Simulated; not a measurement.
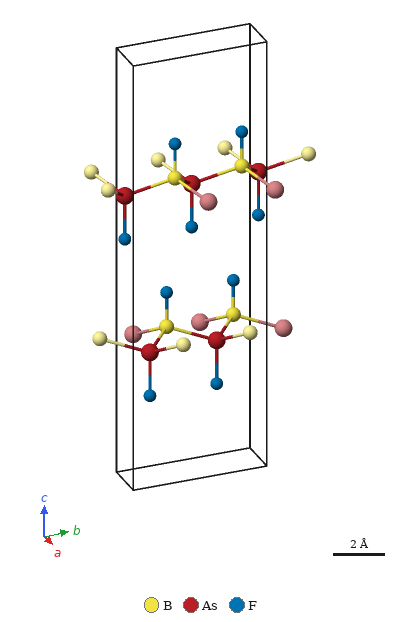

**Figure 1.** The input geometry (ball-and-stick view of the 1 × 2 repeat of the cell, with the vacuum cut short, seen slightly off an axis; neighbours outside the cell are drawn fainter). An atom can appear more than once, as a periodic image. Near neighbours in the periodic cell (some may lie outside the picture): B has 3 As at 2.11 Å and 1 F at 1.38 Å; As has 3 B at 2.11 Å and 1 F at 1.75 Å; F has 1 B at 1.38 Å; F has 1 As at 1.75 Å.

**Geometry relaxation, with input and output: BAsF2 (part 1 of 2)**

System: BAsF2 (slab, 8 atoms in the cell).
Method: DFT PBE+D3(BJ), scalar-relativistic, plane waves, PAW, no spin polarisation.

The input holds or restrains some coordinates. Forces given for the steps count only the free coordinates.

The input
```yaml
crystal:
  lattice:
    - [3.4926200869, 0.0, 0.0]
    - [-1.7463100434, 3.024697721, 0.0]
    - [0.0, 0.0, 25.0305569536]
  atoms:
    - { symbol: B, position: [0.3333333333, 0.6666666667, 0.2749847888] }
    - { symbol: As, position: [0.6666666667, 0.3333333333, 0.2496835645] }
    - { symbol: F, position: [0.3333333333, 0.6666666667, 0.3301466496] }
    - { symbol: F, position: [0.6666666667, 0.3333333333, 0.1797802585] }
    - { symbol: B, position: [0.8333333333, 0.6666666667, 0.5291387654] }
    - { symbol: As, position: [0.5, 1.0, 0.5038043656] }
    - { symbol: F, position: [0.8333333333, 0.6666666667, 0.5843213813] }
    - { symbol: F, position: [0.5, 1.0, 0.4339341877] }
basis:
  ecutwfc: 420
kpoints:
  mp_grid: { grid: [9, 9, 1] }
hamiltonian:
  xc: pbe
  dispersion: d3bj
scf:
  occupations: { method: gaussian, width: 0.05 }
output:
  forces: true
  eigenvalues: true
  write_density: true
  write_potential: true
  elf: true
  volumetric_format: npy
relax:
  adjacent_minimum: "off"
  f_tol: 0.003
  max_steps: 20
  constraints: [{ site: 3 }, { sites: [0, 1, 2, 4, 5, 6, 7], fix: xy }]
efield:
  axis: 3
  dipole_correction: true
  ramp_width: 0.04
```

Run on 1 thread of Arm Neoverse N1, 98 GiB of memory available, shared host.

Command:
```bash
dft run input.yaml --threads 1 --pin off --max-ram 3072MiB --backend cpu --events-out ev --progress --plain --runs-dir out
```

Output
```
Engine: dft, aarch64-unknown-linux-gnu
Pseudopotentials: kind: paw
Pseudopotential: B, paw, valence charge 3, recommended cutoff 420 eV (normal), B.paw
Pseudopotential: As, paw, valence charge 15, recommended cutoff 420 eV (normal), As.paw
Pseudopotential: F, paw, valence charge 7, recommended cutoff 420 eV (normal), F.paw
Functional definition: PBE
  parameter kappa = 0.804
  parameter beta = 0.06672455060314922
  exchange = pbe_x(kappa = kappa, mu = beta*pi^2/3)
  correlation = pbe_c(beta = beta)
Crystal: 8 atoms, lattice volume = 264.426 Å³
Basis set: ecut = 420 eV, 5153 PW (Γ), exchange–correlation on 48×48×360 points (8 copies of the dense FFT grid, shifted against one another)
Bands: 40, of which v1, the nominal top of the filled ones, is band 32 counted from 1 (31 counted from 0)
Symmetry: 2 space group operations
Space group: Cm (ITA 8), of the structure as read, at distance tolerance 6.4e-5 Å
k-points: 25 of 81 (time reversal used)
Non-local potential: B, projectors of the file, l = 0: 2, l = 1: 2, l = 2: 1
Non-local potential: As, projectors of the file, l = 0: 2, l = 1: 2, l = 2: 3, l = 3: 1
Non-local potential: F, projectors of the file, l = 0: 2, l = 1: 2, l = 2: 1
PAW form: soft (Blöchl's): semilocal exchange-correlation on the pseudo side does not see the compensation charge
PAW one-centre angular grid: B, 110 points (default); XC on 64 Gauss nodes
PAW one-centre angular grid: As, 590 points (default); XC on 64 Gauss nodes
PAW one-centre angular grid: F, 110 points (default); XC on 64 Gauss nodes
Initial density: superposition of atomic densities (neutral atoms: chi_scale 0, normalization atom), corrected by the library's trained network
Initial wavefunctions: pseudopotential atomic-orbital guess
Functional: x = pbe(κ = 0.804, μ = 0.2195149727645171), c = pbe(β = 0.06672455060314922)
SCF iter   1: F=—  HF=-13258.358901 eV  |F-HF|=—  |Δ(HF+E_count)|=         —  Δρ=5.13e-3  dr2=1.03e-1  ethr=1.77e-3  p=0.056 e·Å  D=3.80e-2 V/Å  ΔV_dip=-0.95 eV  dr2_dipole=4.71e-3  V_vac-E_F(+/−)=5.49/6.44 eV  ⟨swp⟩=7.0  Hψ=4489  notcnv=0  defer=13
efield: sawtooth ramp at fractional position 0.8621 (placed from the atoms, in the widest stretch of the axis that holds none; the zero of the levels goes with the place), width 0.0400; the density the first Hamiltonian is built on has a dipole p = 0.056 e·Å; the dipole correction subtracts the counter field D = 3.80e-2 V/Å, which shifts the + side's vacuum level by -0.95 eV against the − side's; the planar-averaged density in the ramp window peaks in size at 3.9e-5 e/Å³
preconditioner: auto → Resta (q_TF=auto, 2.154 Å⁻¹)  ε∞=2.5  [insulator: Δε(μ)=0.691 eV  Ē_g=11.163 eV  σ=0.050 eV  W_gap=1.00  n_scr=46 (ndim 8)  ℏωp=13.7 eV  f_vac=0.577  D(μ)=0.00/eV (n_scr^D=0)  ε∞_Penn≈2.5  vacuum switching on, ρ_ref=9.0e-3 e/Å³]
SCF iter   2: F=—  HF=-13258.335969 eV  |F-HF|=—  |Δ(HF+E_count)|=   2.29e-2  Δρ=2.88e-3  dr2=1.64e-2  ethr=1.61e-4  p=0.037 e·Å  D=2.55e-2 V/Å  ΔV_dip=-0.64 eV  dr2_dipole=1.49e-3  V_vac-E_F(+/−)=5.79/6.43 eV  ⟨swp⟩=3.0  Hψ=1886  notcnv=0  defer=89
SCF iter   3: F=—  HF=-13258.332967 eV  |F-HF|=—  |Δ(HF+E_count)|=   3.00e-3  Δρ=1.02e-3  dr2=4.58e-3  ethr=2.57e-5  p=0.053 e·Å  D=3.62e-2 V/Å  ΔV_dip=-0.91 eV  dr2_dipole=1.74e-5  V_vac-E_F(+/−)=5.74/6.65 eV  ⟨swp⟩=2.0  Hψ=1558  notcnv=0  defer=89
SCF iter   4: F=—  HF=-13258.332744 eV  |F-HF|=—  |Δ(HF+E_count)|=   2.23e-4  Δρ=6.32e-4  dr2=1.54e-3  ethr=7.16e-6  p=0.057 e·Å  D=3.88e-2 V/Å  ΔV_dip=-0.97 eV  dr2_dipole=1.95e-5  V_vac-E_F(+/−)=5.77/6.74 eV  ⟨swp⟩=2.0  Hψ=1445  notcnv=0  defer=87
SCF iter   5: F=—  HF=-13258.332677 eV  |F-HF|=—  |Δ(HF+E_count)|=   6.62e-5  Δρ=1.43e-4  dr2=1.19e-4  ethr=2.41e-6  p=0.061 e·Å  D=4.16e-2 V/Å  ΔV_dip=-1.04 eV  dr2_dipole=7.69e-7  V_vac-E_F(+/−)=5.78/6.82 eV  ⟨swp⟩=2.0  Hψ=1304  notcnv=0  defer=87
SCF iter   6: F=—  HF=-13258.332721 eV  |F-HF|=—  |Δ(HF+E_count)|=   4.41e-5  Δρ=5.05e-5  dr2=7.16e-6  ethr=1.86e-7  p=0.063 e·Å  D=4.28e-2 V/Å  ΔV_dip=-1.07 eV  dr2_dipole=1.42e-7  V_vac-E_F(+/−)=5.78/6.85 eV  ⟨swp⟩=2.0  Hψ=1391  notcnv=0  defer=87
SCF iter   7: F=—  HF=-13258.332722 eV  |F-HF|=—  |Δ(HF+E_count)|=   8.24e-7  Δρ=1.91e-5  dr2=6.99e-7  ethr=1.12e-8  p=0.063 e·Å  D=4.31e-2 V/Å  ΔV_dip=-1.08 eV  dr2_dipole=4.06e-8  V_vac-E_F(+/−)=5.78/6.86 eV  ⟨swp⟩=3.0  Hψ=1964  notcnv=0  defer=87
SCF iter   8: F=-13258.332723 eV  HF=-13258.332723 eV  |F-HF|=6.06e-8  |Δ(HF+E_count)|=   1.02e-6  Δρ=6.88e-6  dr2=1.20e-7  ethr=3.52e-10  p=0.063 e·Å  D=4.32e-2 V/Å  ΔV_dip=-1.08 eV  dr2_dipole=6.56e-11  V_vac-E_F(+/−)=5.78/6.86 eV  ⟨swp⟩=19.2  Hψ=8183  notcnv=0
SCF 1 converged in 8 iterations: F = -13258.332723 eV  dr2 = 1.20e-7
  greatest PAW one-centre occupation: 0.999 electrons in one spin orbital (limit 2), on the As atom at site 5 (counted from 0), in its partial waves of l = 2
relax step   1: F+E_penalty+E_count = -13258.33272319 eV  Δ(F+E_penalty+E_count) = +0.000e0 eV  max|allowed force component| = 1.673e-2 eV/Å  Δτ_max = 0.0000 Å  (8 SCF iters, dr2 threshold 2.25e-7 eV, accepted)
Initial density: handed on by an earlier stage of this run
Initial wavefunctions: those handed on with the density
iter 1 solved again at ethr=1.68e-5 eV; its pass at ethr=3.10e-3 eV (dr2=1.08e-2 eV) is discarded
SCF iter   1: F=—  HF=-13258.333999 eV  |F-HF|=—  |Δ(HF+E_count)|=         —  Δρ=4.32e-3  dr2=1.09e-2  ethr=1.68e-5  p=0.063 e·Å  D=4.32e-2 V/Å  ΔV_dip=-1.08 eV  dr2_dipole=6.59e-7  V_vac-E_F(+/−)=5.79/6.87 eV  ⟨swp⟩=2.0  Hψ=3278  notcnv=0  defer=72
efield: sawtooth ramp at fractional position 0.8621 (handed on by an earlier solve), width 0.0400; the density the first Hamiltonian is built on has a dipole p = 0.063 e·Å; the dipole correction subtracts the counter field D = 4.32e-2 V/Å, which shifts the + side's vacuum level by -1.08 eV against the − side's; the planar-averaged density in the ramp window peaks in size at 4.7e-6 e/Å³
preconditioner: auto → Resta (q_TF=auto, 2.154 Å⁻¹)  ε∞=2.5  [insulator: Δε(μ)=0.456 eV  Ē_g=11.097 eV  σ=0.050 eV  W_gap=1.00  n_scr=46 (ndim 8)  ℏωp=13.7 eV  f_vac=0.579  D(μ)=0.00/eV (n_scr^D=0)  ε∞_Penn≈2.5  vacuum switching on, ρ_ref=8.9e-3 e/Å³]
SCF iter   2: F=—  HF=-13258.332839 eV  |F-HF|=—  |Δ(HF+E_count)|=   1.16e-3  Δρ=2.04e-3  dr2=2.55e-3  ethr=1.68e-5  p=0.063 e·Å  D=4.29e-2 V/Å  ΔV_dip=-1.07 eV  dr2_dipole=6.68e-6  V_vac-E_F(+/−)=5.79/6.87 eV  ⟨swp⟩=2.0  Hψ=1448  notcnv=0  defer=72
SCF iter   3: F=—  HF=-13258.333259 eV  |F-HF|=—  |Δ(HF+E_count)|=   4.20e-4  Δρ=7.97e-4  dr2=1.33e-3  ethr=3.99e-6  p=0.061 e·Å  D=4.16e-2 V/Å  ΔV_dip=-1.04 eV  dr2_dipole=9.18e-5  V_vac-E_F(+/−)=5.82/6.86 eV  ⟨swp⟩=2.2  Hψ=1407  notcnv=0  defer=72
SCF iter   4: F=—  HF=-13258.333000 eV  |F-HF|=—  |Δ(HF+E_count)|=   2.59e-4  Δρ=1.90e-4  dr2=4.47e-5  ethr=2.08e-6  p=0.063 e·Å  D=4.32e-2 V/Å  ΔV_dip=-1.08 eV  dr2_dipole=1.71e-8  V_vac-E_F(+/−)=5.79/6.87 eV  ⟨swp⟩=2.2  Hψ=1395  notcnv=0  defer=72
SCF iter   5: F=—  HF=-13258.333039 eV  |F-HF|=—  |Δ(HF+E_count)|=   3.86e-5  Δρ=2.88e-5  dr2=1.51e-6  ethr=6.99e-8  p=0.063 e·Å  D=4.34e-2 V/Å  ΔV_dip=-1.09 eV  dr2_dipole=7.25e-9  V_vac-E_F(+/−)=5.78/6.87 eV  ⟨swp⟩=2.0  Hψ=1388  notcnv=0  defer=72
SCF iter   6: F=—  HF=-13258.333074 eV  |F-HF|=—  |Δ(HF+E_count)|=   3.52e-5  Δρ=1.28e-5  dr2=2.87e-7  ethr=2.36e-9  p=0.063 e·Å  D=4.34e-2 V/Å  ΔV_dip=-1.09 eV  dr2_dipole=8.12e-9  V_vac-E_F(+/−)=5.78/6.87 eV  ⟨swp⟩=2.6  Hψ=1704  notcnv=0  defer=72
SCF iter   7: F=—  HF=-13258.333074 eV  |F-HF|=—  |Δ(HF+E_count)|=   7.89e-8  Δρ=5.10e-6  dr2=4.19e-8  ethr=4.48e-10  p=0.063 e·Å  D=4.34e-2 V/Å  ΔV_dip=-1.09 eV  dr2_dipole=1.60e-10  V_vac-E_F(+/−)=5.78/6.87 eV  ⟨swp⟩=2.0  Hψ=1708  notcnv=0  defer=72
SCF iter   8: F=-13258.333074 eV  HF=-13258.333074 eV  |F-HF|=1.20e-10  |Δ(HF+E_count)|=   1.01e-8  Δρ=1.42e-6  dr2=3.66e-9  ethr=2.73e-11  p=0.063 e·Å  D=4.34e-2 V/Å  ΔV_dip=-1.09 eV  dr2_dipole=6.22e-12  V_vac-E_F(+/−)=5.78/6.87 eV  ⟨swp⟩=15.8  Hψ=7400  notcnv=0
SCF 2 converged in 8 iterations: F = -13258.333074 eV  dr2 = 3.66e-9
relax step   2: F+E_penalty+E_count = -13258.33307392 eV  Δ(F+E_penalty+E_count) = -3.507e-4 eV  max|allowed force component| = 1.075e-2 eV/Å  Δτ_max = 0.0287 Å  (8 SCF iters, accepted)
SCF iter   1: F=—  HF=-13258.334509 eV  |F-HF|=—  |Δ(HF+E_count)|=         —  Δρ=5.05e-3  dr2=1.49e-2  ethr=2.36e-4  p=0.063 e·Å  D=4.34e-2 V/Å  ΔV_dip=-1.09 eV  dr2_dipole=4.68e-6  V_vac-E_F(+/−)=5.79/6.87 eV  ⟨swp⟩=4.9  Hψ=2415  notcnv=0  defer=72
efield: sawtooth ramp at fractional position 0.8621 (handed on by an earlier solve), width 0.0400; the density the first Hamiltonian is built on has a dipole p = 0.063 e·Å; the dipole correction subtracts the counter field D = 4.34e-2 V/Å, which shifts the + side's vacuum level by -1.09 eV against the − side's; the planar-averaged density in the ramp window peaks in size at 3.3e-6 e/Å³
preconditioner: auto → Resta (q_TF=auto, 2.154 Å⁻¹)  ε∞=2.5  [insulator: Δε(μ)=0.449 eV  Ē_g=11.095 eV  σ=0.050 eV  W_gap=1.00  n_scr=46 (ndim 8)  ℏωp=13.7 eV  f_vac=0.579  D(μ)=0.00/eV (n_scr^D=0)  ε∞_Penn≈2.5  vacuum switching on, ρ_ref=8.9e-3 e/Å³]
SCF iter   2: F=—  HF=-13258.332925 eV  |F-HF|=—  |Δ(HF+E_count)|=   1.58e-3  Δρ=2.38e-3  dr2=3.51e-3  ethr=2.32e-5  p=0.063 e·Å  D=4.28e-2 V/Å  ΔV_dip=-1.07 eV  dr2_dipole=1.15e-5  V_vac-E_F(+/−)=5.79/6.86 eV  ⟨swp⟩=2.0  Hψ=1759  notcnv=0  defer=72
SCF iter   3: F=—  HF=-13258.333521 eV  |F-HF|=—  |Δ(HF+E_count)|=   5.96e-4  Δρ=9.48e-4  dr2=1.92e-3  ethr=5.48e-6  p=0.060 e·Å  D=4.10e-2 V/Å  ΔV_dip=-1.03 eV  dr2_dipole=1.30e-4  V_vac-E_F(+/−)=5.82/6.85 eV  ⟨swp⟩=2.6  Hψ=1462  notcnv=0  defer=72
SCF iter   4: F=—  HF=-13258.333146 eV  |F-HF|=—  |Δ(HF+E_count)|=   3.75e-4  Δρ=2.22e-4  dr2=6.02e-5  ethr=3.01e-6  p=0.063 e·Å  D=4.29e-2 V/Å  ΔV_dip=-1.07 eV  dr2_dipole=6.73e-8  V_vac-E_F(+/−)=5.79/6.86 eV  ⟨swp⟩=2.6  Hψ=1412  notcnv=0  defer=72
SCF iter   5: F=—  HF=-13258.333197 eV  |F-HF|=—  |Δ(HF+E_count)|=   5.09e-5  Δρ=3.45e-5  dr2=2.08e-6  ethr=9.40e-8  p=0.063 e·Å  D=4.32e-2 V/Å  ΔV_dip=-1.08 eV  dr2_dipole=9.05e-12  V_vac-E_F(+/−)=5.78/6.86 eV  ⟨swp⟩=2.0  Hψ=1388  notcnv=0  defer=72
SCF iter   6: F=—  HF=-13258.333229 eV  |F-HF|=—  |Δ(HF+E_count)|=   3.26e-5  Δρ=1.26e-5  dr2=2.57e-7  ethr=3.25e-9  p=0.063 e·Å  D=4.32e-2 V/Å  ΔV_dip=-1.08 eV  dr2_dipole=2.06e-9  V_vac-E_F(+/−)=5.78/6.86 eV  ⟨swp⟩=2.1  Hψ=1689  notcnv=0  defer=72
SCF iter   7: F=—  HF=-13258.333229 eV  |F-HF|=—  |Δ(HF+E_count)|=   1.47e-7  Δρ=5.49e-6  dr2=4.86e-8  ethr=4.01e-10  p=0.063 e·Å  D=4.32e-2 V/Å  ΔV_dip=-1.08 eV  dr2_dipole=2.30e-10  V_vac-E_F(+/−)=5.78/6.86 eV  ⟨swp⟩=2.1  Hψ=1716  notcnv=0  defer=72
iter 8 did not close the SCF: its close was put off until two iterations running show no level that it waits for move by more than its bar (scf_convergence_deferred on its scf_iter line)
SCF iter   8: F=-13258.333230 eV  HF=-13258.333230 eV  |F-HF|=8.69e-10  |Δ(HF+E_count)|=   7.97e-9  Δρ=1.54e-6  dr2=4.34e-9  ethr=1.41e-11  p=0.063 e·Å  D=4.32e-2 V/Å  ΔV_dip=-1.08 eV  dr2_dipole=1.75e-11  V_vac-E_F(+/−)=5.78/6.86 eV  ⟨swp⟩=13.8  Hψ=7524  notcnv=0
iter 9 did not close the SCF: its close was put off until two iterations running show no level that it waits for move by more than its bar (scf_convergence_deferred on its scf_iter line)
SCF iter   9: F=-13258.333230 eV  HF=-13258.333230 eV  |F-HF|=1.64e-11  |Δ(HF+E_count)|=   1.25e-9  Δρ=4.55e-7  dr2=3.94e-10  ethr=6.77e-12  p=0.063 e·Å  D=4.32e-2 V/Å  ΔV_dip=-1.08 eV  dr2_dipole=1.17e-14  V_vac-E_F(+/−)=5.78/6.86 eV  ⟨swp⟩=6.2  Hψ=5927  notcnv=0
SCF iter  10: F=-13258.333230 eV  HF=-13258.333230 eV  |F-HF|=4.00e-11  |Δ(HF+E_count)|=  1.80e-10  Δρ=1.48e-7  dr2=4.02e-11  ethr=1.00e-12  p=0.063 e·Å  D=4.32e-2 V/Å  ΔV_dip=-1.08 eV  dr2_dipole=2.90e-12  V_vac-E_F(+/−)=5.78/6.86 eV  ⟨swp⟩=5.8  Hψ=5237  notcnv=0
SCF 3 converged in 10 iterations: F = -13258.333230 eV  dr2 = 4.02e-11
relax step   3: F+E_penalty+E_count = -13258.33322951 eV  Δ(F+E_penalty+E_count) = -1.556e-4 eV  max|allowed force component| = 7.332e-3 eV/Å  Δτ_max = 0.0337 Å  (10 SCF iters, accepted)
SCF iter   1: F=—  HF=-13258.333179 eV  |F-HF|=—  |Δ(HF+E_count)|=         —  Δρ=6.56e-4  dr2=2.50e-4  ethr=3.92e-6  p=0.063 e·Å  D=4.32e-2 V/Å  ΔV_dip=-1.08 eV  dr2_dipole=1.80e-10  V_vac-E_F(+/−)=5.78/6.86 eV  ⟨swp⟩=2.0  Hψ=2038  notcnv=0  defer=67
efield: sawtooth ramp at fractional position 0.8621 (handed on by an earlier solve), width 0.0400; the density the first Hamiltonian is built on has a dipole p = 0.063 e·Å; the dipole correction subtracts the counter field D = 4.32e-2 V/Å, which shifts the + side's vacuum level by -1.08 eV against the − side's; the planar-averaged density in the ramp window peaks in size at 2.0e-6 e/Å³
preconditioner: auto → Resta (q_TF=auto, 2.154 Å⁻¹)  ε∞=2.5  [insulator: Δε(μ)=0.461 eV  Ē_g=11.090 eV  σ=0.050 eV  W_gap=1.00  n_scr=46 (ndim 8)  ℏωp=13.7 eV  f_vac=0.579  D(μ)=0.00/eV (n_scr^D=0)  ε∞_Penn≈2.5  vacuum switching on, ρ_ref=8.9e-3 e/Å³]
SCF iter   2: F=—  HF=-13258.333157 eV  |F-HF|=—  |Δ(HF+E_count)|=   2.18e-5  Δρ=3.10e-4  dr2=6.00e-5  ethr=3.91e-7  p=0.063 e·Å  D=4.32e-2 V/Å  ΔV_dip=-1.08 eV  dr2_dipole=1.37e-7  V_vac-E_F(+/−)=5.78/6.86 eV  ⟨swp⟩=2.0  Hψ=1624  notcnv=0  defer=67
SCF iter   3: F=—  HF=-13258.333203 eV  |F-HF|=—  |Δ(HF+E_count)|=   4.58e-5  Δρ=1.23e-4  dr2=3.25e-5  ethr=9.38e-8  p=0.063 e·Å  D=4.30e-2 V/Å  ΔV_dip=-1.08 eV  dr2_dipole=2.47e-6  V_vac-E_F(+/−)=5.79/6.86 eV  ⟨swp⟩=2.7  Hψ=1406  notcnv=0  defer=67
SCF iter   4: F=—  HF=-13258.333199 eV  |F-HF|=—  |Δ(HF+E_count)|=   4.21e-6  Δρ=2.88e-5  dr2=1.02e-6  ethr=5.07e-8  p=0.063 e·Å  D=4.32e-2 V/Å  ΔV_dip=-1.08 eV  dr2_dipole=4.04e-10  V_vac-E_F(+/−)=5.78/6.86 eV  ⟨swp⟩=2.7  Hψ=1404  notcnv=0  defer=67
SCF iter   5: F=—  HF=-13258.333233 eV  |F-HF|=—  |Δ(HF+E_count)|=   3.39e-5  Δρ=4.77e-6  dr2=4.41e-8  ethr=1.60e-9  p=0.063 e·Å  D=4.33e-2 V/Å  ΔV_dip=-1.08 eV  dr2_dipole=4.25e-13  V_vac-E_F(+/−)=5.78/6.86 eV  ⟨swp⟩=2.0  Hψ=1389  notcnv=0  defer=67
SCF iter   6: F=-13258.333233 eV  HF=-13258.333233 eV  |F-HF|=1.09e-9  |Δ(HF+E_count)|=   1.43e-8  Δρ=2.27e-6  dr2=7.88e-9  ethr=3.47e-11  p=0.063 e·Å  D=4.33e-2 V/Å  ΔV_dip=-1.08 eV  dr2_dipole=9.48e-12  V_vac-E_F(+/−)=5.78/6.86 eV  ⟨swp⟩=14.2  Hψ=7376  notcnv=0
SCF 4 converged in 6 iterations: F = -13258.333233 eV  dr2 = 7.88e-9
relax step   4: F+E_penalty+E_count = -13258.33323263 eV  Δ(F+E_penalty+E_count) = -3.120e-6 eV  max|allowed force component| = 3.614e-3 eV/Å  Δτ_max = 0.0044 Å  (6 SCF iters, accepted)
SCF iter   1: F=—  HF=-13258.333163 eV  |F-HF|=—  |Δ(HF+E_count)|=         —  Δρ=9.25e-5  dr2=5.26e-6  ethr=8.48e-8  p=0.063 e·Å  D=4.33e-2 V/Å  ΔV_dip=-1.08 eV  dr2_dipole=1.40e-8  V_vac-E_F(+/−)=5.78/6.86 eV  ⟨swp⟩=2.0  Hψ=1924  notcnv=0
efield: sawtooth ramp at fractional position 0.8621 (handed on by an earlier solve), width 0.0400; the density the first Hamiltonian is built on has a dipole p = 0.063 e·Å; the dipole correction subtracts the counter field D = 4.33e-2 V/Å, which shifts the + side's vacuum level by -1.08 eV against the − side's; the planar-averaged density in the ramp window peaks in size at 1.8e-6 e/Å³
preconditioner: auto → Resta (q_TF=auto, 2.154 Å⁻¹)  ε∞=2.5  [insulator: Δε(μ)=0.462 eV  Ē_g=11.090 eV  σ=0.050 eV  W_gap=1.00  n_scr=46 (ndim 8)  ℏωp=13.7 eV  f_vac=0.579  D(μ)=0.00/eV (n_scr^D=0)  ε∞_Penn≈2.5  vacuum switching on, ρ_ref=8.9e-3 e/Å³]
SCF iter   2: F=—  HF=-13258.333233 eV  |F-HF|=—  |Δ(HF+E_count)|=   6.99e-5  Δρ=4.44e-5  dr2=1.34e-6  ethr=8.22e-9  p=0.063 e·Å  D=4.33e-2 V/Å  ΔV_dip=-1.08 eV  dr2_dipole=9.32e-10  V_vac-E_F(+/−)=5.78/6.86 eV  ⟨swp⟩=2.0  Hψ=1502  notcnv=0
SCF iter   3: F=—  HF=-13258.333233 eV  |F-HF|=—  |Δ(HF+E_count)|=   3.83e-7  Δρ=1.92e-5  dr2=7.69e-7  ethr=2.09e-9  p=0.063 e·Å  D=4.33e-2 V/Å  ΔV_dip=-1.08 eV  dr2_dipole=7.64e-8  V_vac-E_F(+/−)=5.78/6.86 eV  ⟨swp⟩=2.7  Hψ=1454  notcnv=0
SCF iter   4: F=—  HF=-13258.333233 eV  |F-HF|=—  |Δ(HF+E_count)|=   1.44e-7  Δρ=3.99e-6  dr2=2.24e-8  ethr=1.20e-9  p=0.063 e·Å  D=4.33e-2 V/Å  ΔV_dip=-1.08 eV  dr2_dipole=1.75e-11  V_vac-E_F(+/−)=5.78/6.87 eV  ⟨swp⟩=2.7  Hψ=1452  notcnv=0
SCF iter   5: F=-13258.333233 eV  HF=-13258.333233 eV  |F-HF|=1.89e-9  |Δ(HF+E_count)|=   4.31e-9  Δρ=1.40e-6  dr2=3.50e-9  ethr=1.41e-11  p=0.063 e·Å  D=4.33e-2 V/Å  ΔV_dip=-1.08 eV  dr2_dipole=1.25e-13  V_vac-E_F(+/−)=5.78/6.87 eV  ⟨swp⟩=12.4  Hψ=6721  notcnv=0
SCF 5 converged in 5 iterations: F = -13258.333233 eV  dr2 = 3.50e-9
relax step   5: F+E_penalty+E_count = -13258.33323298 eV  Δ(F+E_penalty+E_count) = -3.575e-7 eV  max|allowed force component| = 5.539e-4 eV/Å  Δτ_max = 0.0007 Å  (5 SCF iters, accepted)
```

The PBE+D3(BJ) relaxation behind this (8 atoms in its input) took 4.2 min of wall time on one thread of Arm Neoverse N1. The machine was shared with other jobs. The program was a development build.
